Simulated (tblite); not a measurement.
**Geometry relaxation, with input and output: C₃H₁₁BSSi₂ (part 1 of 3)**

The run: geometry relaxation of C₃H₁₁BSSi₂. Method and program: GFN2-xTB geometry optimisation, gas phase (tblite 0.8.0).

It belongs to a series of runs on one base structure; here: H on B replaced by SSiH3.

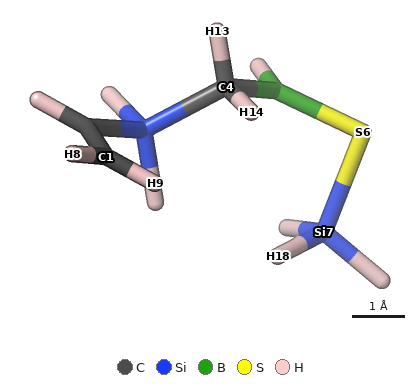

**Figure 1.** The starting structure (stick view, seen at a tilt; atoms are numbered from 1 in the order of the input).

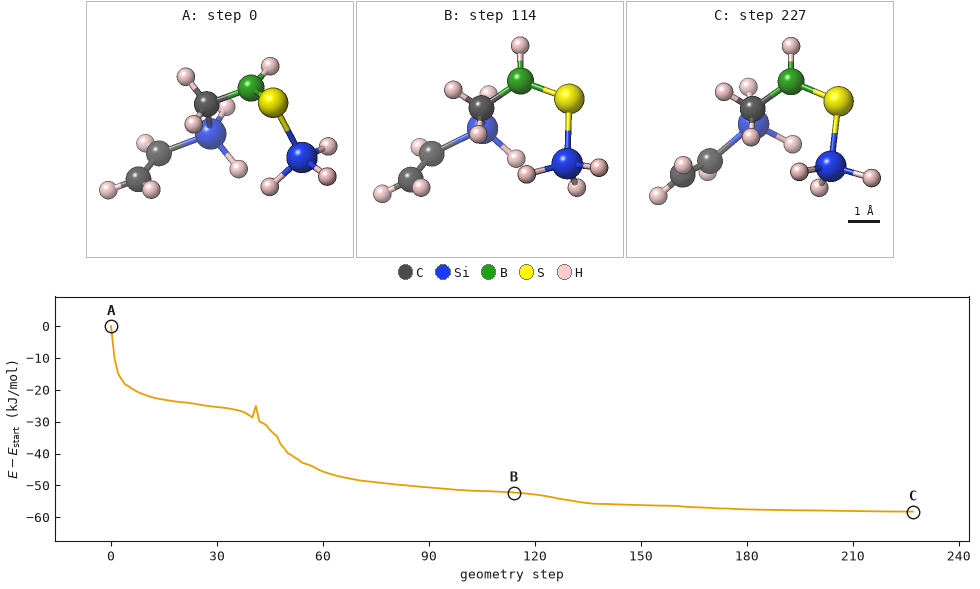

**Figure 2.** Frames of the relaxation (ball-and-stick view, seen at a tilt) above the curves, on which the letters mark them (steps are counted from 0).

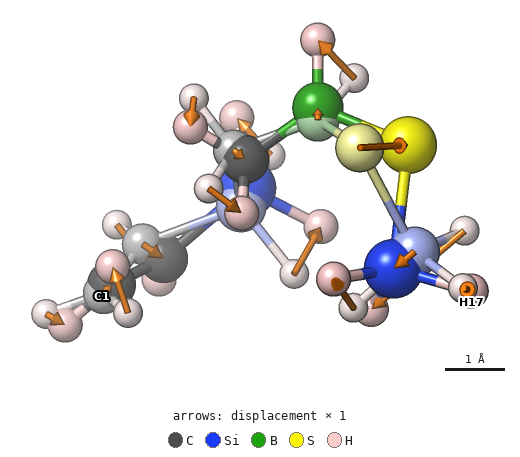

**Figure 3.** Start (faint) and end (solid) with the displacements as orange arrows, at true length (ball-and-stick view, seen at a tilt). The two geometries are laid on each other by the best rigid fit. After 227 geometry steps the energy has fallen by 58.2 kJ/mol. Largest force component: 1.9 eV/Å at the start, 0.007 eV/Å at the end. The largest move after the best rigid fit is that of H16, 2.08 Å. By element the largest moves are H 2.08 Å, S 1.36 Å, Si 0.47 Å, C 0.44 Å, B 0.21 Å. Distances before and after: B5–S6 1.877 → 1.774 Å, Si3–C4 1.852 → 1.914 Å, C4–B5 1.589 → 1.555 Å, C4–H13 1.123 → 1.091 Å. Among the angles that change: B5–S6–Si7 92.9° → 108.2°, S6–Si7–H17 109.1° → 101.9°, C1–C2–Si3 120.0° → 126.4°. (Atoms are counted from 1 in the order of the input.)

The input and output of the run follow.

The input:
```
{"job": {"kind": "relax", "xc": "GFN2-xTB", "basis": "xTB"}, "charge": 0, "multiplicity": 1}
C     -2.387100    -1.445700    -1.250600
C     -2.397300    -0.117300    -1.079300
Si    -0.897600     0.741800    -0.394800
C     -0.534300     0.115300     1.309600
B      0.764800     0.821700     1.892100
S      2.252200    -0.193700     2.422200
Si     3.142800    -0.114300     0.465700
H     -3.272100    -1.928800    -1.642500
H     -1.520200    -2.047300    -1.004200
H     -3.276200     0.459900    -1.318200
H      0.236800     0.497800    -1.286400
H     -1.176300     2.187000    -0.333500
H     -1.398400     0.326900     1.994300
H     -0.368400    -0.989900     1.272200
H      0.785200     2.007500     2.005500
H      3.263000     1.282500     0.044200
H      4.476900    -0.731400     0.517700
H      2.297500    -0.865700    -0.478900
```

The first line tells a small driver script what to run in tblite; the rest is the geometry in Å.

Launch command:
```bash
OMP_NUM_THREADS=1 python <driver script> task.json out
```

Output:
```
step      E/eV     max force
  0    -542.85380    2.177
  1    -542.95989    0.903
  2    -543.00768    0.516
  3    -543.02736    0.419
  4    -543.04343    0.276
  5    -543.04973    0.236
  6    -543.05753    0.256
  7    -543.06443    0.234
  8    -543.07028    0.194
  9    -543.07476    0.165
 10    -543.07902    0.206
 11    -543.08293    0.214
 12    -543.08637    0.152
 13    -543.08904    0.107
 14    -543.09108    0.124
 15    -543.09296    0.147
 16    -543.09487    0.116
 17    -543.09670    0.112
 18    -543.09840    0.106
 19    -543.09990    0.086
 20    -543.10114    0.071
 21    -543.10226    0.077
 22    -543.10346    0.097
 23    -543.10501    0.098
 24    -543.10705    0.123
 25    -543.10934    0.118
 26    -543.11136    0.097
 27    -543.11288    0.086
 28    -543.11416    0.096
 29    -543.11547    0.097
 30    -543.11676    0.081
 31    -543.11797    0.087
 32    -543.11924    0.122
 33    -543.12083    0.139
 34    -543.12286    0.119
 35    -543.12522    0.121
 36    -543.12783    0.127
 37    -543.13099    0.191
 38    -543.13570    0.270
 39    -543.14277    0.305
 40    -543.15132    0.279
 41    -543.11319    1.510
 42    -543.16415    0.295
 43    -543.16940    0.162
 44    -543.17655    0.170
 45    -543.19159    0.421
 46    -543.20280    0.219
 47    -543.21196    0.240
 48    -543.23785    0.295
 49    -543.25058    0.325
 50    -543.26676    0.273
 51    -543.27296    0.347
 52    -543.28095    0.183
 53    -543.28786    0.157
 54    -543.29766    0.160
 55    -543.30114    0.156
 56    -543.30497    0.146
 57    -543.30990    0.179
 58    -543.31587    0.209
 59    -543.32209    0.191
 60    -543.32689    0.173
 61    -543.33079    0.141
 62    -543.33433    0.122
 63    -543.33777    0.187
 64    -543.34089    0.199
 65    -543.34363    0.154
 66    -543.34606    0.119
 67    -543.34830    0.107
 68    -543.35053    0.148
 69    -543.35278    0.138
 70    -543.35500    0.112
 71    -543.35681    0.101
 72    -543.35792    0.078
 73    -543.35891    0.069
 74    -543.36020    0.068
 75    -543.36172    0.083
 76    -543.36315    0.080
 77    -543.36432    0.098
 78    -543.36548    0.095
 79    -543.36683    0.104
 80    -543.36825    0.101
 81    -543.36939    0.084
 82    -543.37029    0.065
 83    -543.37119    0.074
 84    -543.37226    0.087
 85    -543.37344    0.078
 86    -543.37455    0.104
 87    -543.37556    0.095
 88    -543.37657    0.086
 89    -543.37759    0.086
 90    -543.37856    0.083
 91    -543.37944    0.078
 92    -543.38029    0.069
 93    -543.38130    0.084
 94    -543.38254    0.089
 95    -543.38376    0.077
 96    -543.38487    0.097
 97    -543.38564    0.073
 98    -543.38631    0.056
 99    -543.38685    0.068
100    -543.38774    0.078
101    -543.38854    0.079
102    -543.38911    0.042
103    -543.38942    0.041
104    -543.38966    0.032
105    -543.38997    0.040
106    -543.39035    0.054
107    -543.39082    0.052
108    -543.39131    0.054
109    -543.39179    0.056
110    -543.39227    0.048
111    -543.39271    0.066
112    -543.39328    0.068
113    -543.39403    0.070
114    -543.39517    0.087
115    -543.39606    0.083
116    -543.39685    0.075
117    -543.39782    0.096
118    -543.39891    0.060
119    -543.40043    0.061
120    -543.40131    0.075
121    -543.40289    0.094
122    -543.40458    0.091
123    -543.40641    0.113
124    -543.40860    0.131
125    -543.41068    0.128
126    -543.41336    0.141
127    -543.41553    0.136
128    -543.41745    0.080
129    -543.41892    0.105
130    -543.42072    0.115
131    -543.42263    0.114
132    -543.42496    0.116
133    -543.42675    0.102
134    -543.42808    0.089
135    -543.42965    0.086
136    -543.43092    0.083
137    -543.43161    0.058
138    -543.43198    0.045
139    -543.43217    0.037
140    -543.43238    0.033
141    -543.43274    0.040
142    -543.43315    0.057
143    -543.43362    0.054
144    -543.43407    0.054
145    -543.43450    0.046
146    -543.43486    0.043
147    -543.43515    0.037
148    -543.43540    0.037
149    -543.43565    0.051
150    -543.43595    0.059
151    -543.43634    0.056
152    -543.43678    0.065
153    -543.43716    0.056
154    -543.43740    0.033
155    -543.43753    0.026
156    -543.43763    0.024
157    -543.43774    0.027
158    -543.43790    0.031
159    -543.43820    0.058
160    -543.43875    0.090
161    -543.43963    0.108
162    -543.44069    0.093
163    -543.44169    0.055
164    -543.44239    0.055
165    -543.44286    0.066
166    -543.44324    0.062
167    -543.44371    0.052
168    -543.44413    0.053
169    -543.44490    0.103
170    -543.44543    0.116
171    -543.44619    0.098
172    -543.44668    0.080
173    -543.44702    0.047
174    -543.44727    0.050
175    -543.44752    0.045
176    -543.44829    0.039
177    -543.44874    0.039
178    -543.44926    0.041
179    -543.44964    0.040
180    -543.45001    0.045
181    -543.45026    0.042
182    -543.45052    0.032
183    -543.45085    0.036
184    -543.45112    0.028
185    -543.45133    0.028
186    -543.45150    0.027
187    -543.45168    0.038
188    -543.45189    0.036
189    -543.45213    0.028
190    -543.45231    0.036
191    -543.45243    0.029
192    -543.45251    0.017
193    -543.45260    0.018
194    -543.45271    0.021
195    -543.45281    0.024
196    -543.45291    0.026
197    -543.45300    0.021
198    -543.45311    0.024
199    -543.45325    0.028
200    -543.45343    0.033
201    -543.45359    0.028
202    -543.45374    0.032
203    -543.45386    0.031
204    -543.45399    0.026
205    -543.45412    0.022
206    -543.45425    0.021
207    -543.45437    0.027
208    -543.45452    0.030
209    -543.45474    0.032
210    -543.45504    0.034
211    -543.45535    0.035
212    -543.45555    0.037
213    -543.45568    0.038
214    -543.45581    0.028
215    -543.45605    0.024
216    -543.45621    0.030
217    -543.45641    0.035
218    -543.45654    0.029
219    -543.45665    0.033
220    -543.45672    0.019
221    -543.45679    0.020
222    -543.45684    0.016
223    -543.45689    0.013
224    -543.45692    0.013
225    -543.45696    0.012
226    -543.45698    0.010
227    -543.45700    0.009
```

Trajectory as extended XYZ (Å, eV, eV/Å), 27 of the 228 frames kept, from step=0 to step=227:
```
18
Properties=species:S:1:pos:R:3:forces:R:3 step=0 energy=-542.85380
C    -2.3871   -1.4457   -1.2506   -0.4520   0.8920  -0.0370
C    -2.3973   -0.1173   -1.0793    0.0770  -1.1030  -0.0060
Si   -0.8976    0.7418   -0.3948   -0.0710   1.0070  -0.7950
C    -0.5343    0.1153    1.3096    0.8490  -0.6590   1.8930
B     0.7648    0.8217    1.8921   -0.1720  -0.2810   0.1070
S     2.2522   -0.1937    2.4222   -0.5280   0.5640  -0.6380
Si    3.1428   -0.1143    0.4657    0.1460  -0.1530  -0.1400
H    -3.2721   -1.9288   -1.6425    0.2260  -0.2860   0.0360
H    -1.5202   -2.0473   -1.0042   -0.2950   0.0770  -0.1290
H    -3.2762    0.4599   -1.3182   -0.0870  -0.1080  -0.0950
H     0.2368    0.4978   -1.2864    0.1430   0.0130  -0.0940
H    -1.1763    2.1870   -0.3335    0.0480  -0.0260  -0.0450
H    -1.3984    0.3269    1.9943    0.6510  -0.2570  -0.6650
H    -0.3684   -0.9899    1.2722   -0.3980   0.7070   0.1440
H     0.7852    2.0075    2.0055    0.1470  -0.5320   0.0710
H     3.2630    1.2825    0.0442   -0.0540  -0.0640   0.0140
H     4.4769   -0.7314    0.5177   -0.3460   0.1000   0.2270
H     2.2975   -0.8657   -0.4789    0.1150   0.1130   0.1520
18
Properties=species:S:1:pos:R:3:forces:R:3 step=9 energy=-543.07476
C    -2.4232   -1.4448   -1.2576    0.0560  -0.0120   0.0090
C    -2.3965   -0.1346   -1.0602   -0.0110  -0.0670  -0.0770
Si   -0.8843    0.7900   -0.4063   -0.0390  -0.1290   0.0530
C    -0.4915    0.1008    1.3454    0.0610   0.0950   0.0500
B     0.7670    0.7984    1.9229    0.0890   0.0000  -0.0010
S     2.2657   -0.1519    2.3601   -0.0880   0.0540  -0.0600
Si    3.1498   -0.1039    0.4197   -0.0190   0.0020   0.0490
H    -3.2718   -1.9834   -1.6526   -0.0480   0.1090   0.0080
H    -1.5679   -2.0581   -1.0288    0.0540  -0.0560   0.0260
H    -3.2763    0.4375   -1.3239   -0.0230   0.0310   0.0310
H     0.2569    0.5287   -1.2986   -0.0070   0.0690  -0.0160
H    -1.1683    2.2309   -0.3451    0.0170  -0.0680  -0.0100
H    -1.3722    0.3274    1.9477   -0.0260   0.0680   0.0040
H    -0.4111   -0.9874    1.3164   -0.0030   0.0400  -0.0630
H     0.8152    1.9665    2.0617   -0.0460  -0.1340   0.0840
H     3.2560    1.2954    0.0127    0.0120  -0.0490  -0.0900
H     4.4423   -0.7381    0.6152   -0.0340   0.0210   0.0490
H     2.3015   -0.8668   -0.4938    0.0540   0.0270  -0.0440
18
Properties=species:S:1:pos:R:3:forces:R:3 step=17 energy=-543.09670
C    -2.4254   -1.4585   -1.2630    0.0120  -0.0180   0.0260
C    -2.3860   -0.1498   -1.0637   -0.0380  -0.0510  -0.0240
Si   -0.8792    0.7750   -0.4076   -0.0310  -0.0040  -0.0380
C    -0.4891    0.1165    1.3466    0.0340   0.0240   0.0440
B     0.7700    0.7923    1.9384    0.0520   0.0390   0.0440
S     2.2709   -0.1493    2.3419   -0.0560   0.0160  -0.0070
Si    3.1501   -0.1004    0.4049    0.0030  -0.0190   0.0160
H    -3.2935   -1.9684   -1.6528   -0.0040   0.0140   0.0040
H    -1.5801   -2.0871   -1.0361    0.0260  -0.0470  -0.0160
H    -3.2705    0.4216   -1.3124    0.0000   0.0640   0.0020
H     0.2597    0.5739   -1.3103    0.0680  -0.0370  -0.0450
H    -1.1654    2.2079   -0.3518   -0.0520   0.0990   0.0120
H    -1.3646    0.3726    1.9447   -0.0460   0.0020   0.0070
H    -0.4280   -0.9708    1.3133   -0.0100  -0.0350   0.0050
H     0.8005    1.9444    2.1546   -0.0500  -0.0030   0.0520
H     3.2646    1.2779   -0.0608    0.0180   0.0160  -0.0110
H     4.4233   -0.7321    0.6847    0.0770  -0.0110  -0.0360
H     2.3340   -0.8596   -0.5355   -0.0030  -0.0490  -0.0350
18
Properties=species:S:1:pos:R:3:forces:R:3 step=26 energy=-543.11136
C    -2.4278   -1.4758   -1.2622    0.0000   0.0270  -0.0340
C    -2.3656   -0.1654   -1.0710   -0.0210  -0.0190   0.0250
Si   -0.8711    0.7887   -0.4224   -0.0210  -0.0580   0.0090
C    -0.4970    0.1534    1.3464    0.0050  -0.0170   0.0430
B     0.7496    0.8143    1.9791    0.0370   0.0270   0.0340
S     2.2715   -0.1288    2.3040   -0.0480   0.0820   0.0120
Si    3.1740   -0.1291    0.3761   -0.0130   0.0090   0.0050
H    -3.3141   -1.9658   -1.6390    0.0010   0.0200   0.0130
H    -1.5942   -2.1330   -1.0637   -0.0030   0.0850   0.0190
H    -3.2448    0.4267   -1.2991   -0.0120  -0.0650  -0.0240
H     0.2746    0.5821   -1.3171    0.0490   0.0150  -0.0080
H    -1.2081    2.2154   -0.3593    0.0160   0.0170  -0.0300
H    -1.3872    0.4074    1.9230   -0.0430   0.0380   0.0220
H    -0.4407   -0.9337    1.3229    0.0210  -0.0690  -0.0650
H     0.7326    1.9371    2.3204    0.0090  -0.0380   0.0290
H     3.2897    1.2407   -0.1107   -0.0050   0.0520  -0.0170
H     4.4611   -0.7208    0.6818    0.0470  -0.0410  -0.0190
H     2.3887   -0.9069   -0.5742   -0.0200  -0.0650  -0.0120
```

Cost: the GFN2-xTB geometry optimisation behind this (18 atoms in its input) took 1.8 s of wall time on one thread of Arm Neoverse V2, with a peak memory of 0.18 GiB. The host was shared with other jobs, which can slow a run.
